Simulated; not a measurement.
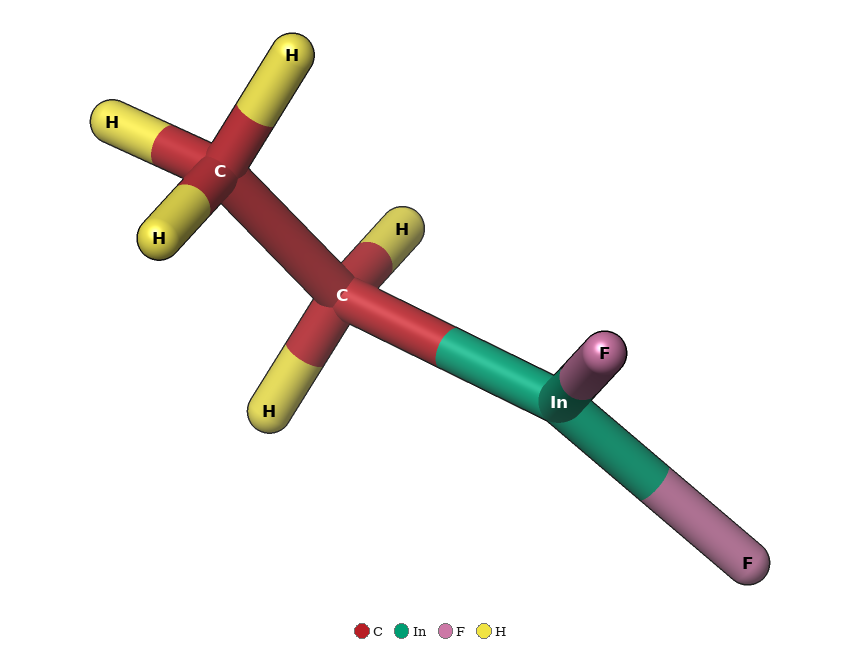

The structure as it stands in the input.

The calculation was set up as follows.

```yaml
crystal:
  periodic: [false, false, false]
  atoms:
    - {symbol: C, position_ang: [0.124190, -1.188129, 0.747095]}
    - {symbol: C, position_ang: [0.469965, 0.275775, 0.526664]}
    - {symbol: In, position_ang: [-0.458031, 1.141377, -1.193231]}
    - {symbol: F, position_ang: [-1.666675, 0.205637, -2.400959]}
    - {symbol: F, position_ang: [-0.294485, 2.954955, -1.875975]}
    - {symbol: H, position_ang: [-0.947122, -1.340717, 0.888921]}
    - {symbol: H, position_ang: [0.630578, -1.564797, 1.640945]}
    - {symbol: H, position_ang: [0.432424, -1.814299, -0.091978]}
    - {symbol: H, position_ang: [1.542526, 0.429030, 0.389431]}
    - {symbol: H, position_ang: [0.166621, 0.901159, 1.369087]}
basis:
  gaussian: {orbitals: def2-SVP}
hamiltonian: {xc: {name: r2SCAN}, dispersion: d3bj}
md: {timestep: 2 fs, n_steps: 30, ensemble: nvt_nose_hoover, temperature: 1500, initial_velocities: maxwell_boltzmann, seed: 670}
```

Command:

```sh
dft run in.yaml --threads 4 --pin off --events-out ev --progress --plain --max-ram 10444MiB
```

What the program printed (its end):

```
mean field -12755.92256004 eV, -468.7715078067 hartree, gradient 1.8e-5 eV, S^2 0.000000; 1 other end points of the search recorded, 0 dependent functions left out
the calculation of the forces begins
reference -12755.92257757 eV, -468.7715084510 hartree; 28, 28 occupied and 79, 79 virtual orbitals, 1218 factors
md step    30: t =    60.00 fs  T =   845.5 K  F+E_penalty+E_count = -12755.96851639 eV  E_kin = 0.874366 eV  conserved = -12755.23467805 eV  (31 SCF iters, 3 dispersion substeps)
Total energy: -12755.96853392 eV, -468.7731973155 hartree
Atom 0 at     0.409277    -1.322378     0.885766 Å, force    -0.502601     1.297664     1.001949 eV/Å
Atom 1 at     0.463008     0.227514     0.794341 Å, force     1.524481     1.105125    -0.967755 eV/Å
Atom 2 at    -0.507239     1.145723    -1.224834 Å, force     1.509912    -1.294658     2.474535 eV/Å
Atom 3 at    -1.716261     0.370163    -2.487571 Å, force    -0.820909    -0.610655    -0.737007 eV/Å
Atom 4 at    -0.166984     2.899358    -1.907596 Å, force     0.247512     1.228122    -0.382504 eV/Å
Atom 5 at    -0.589860    -1.630364     0.681665 Å, force    -1.415351    -0.642779     0.483059 eV/Å
Atom 6 at     0.738458    -1.566356     1.914782 Å, force    -0.363260    -0.301284    -0.099455 eV/Å
Atom 7 at     0.963111    -1.984837     0.215801 Å, force     0.822497     0.755092    -0.502928 eV/Å
Atom 8 at     1.603063     0.456703     0.825882 Å, force    -1.749134     0.472369    -0.338747 eV/Å
Atom 9 at    -0.067248     0.961833     1.544558 Å, force     0.746854    -2.008996    -0.931147 eV/Å
Dipole moment:     0.338532    -0.474200     0.823636 e Å
```

Self-consistency was reached.

Timing: a run of the calculation behind this (10 atoms in its input) took 65 s of wall time on 4 threads of Arm Neoverse V1. The host was shared, and the program was a development build.
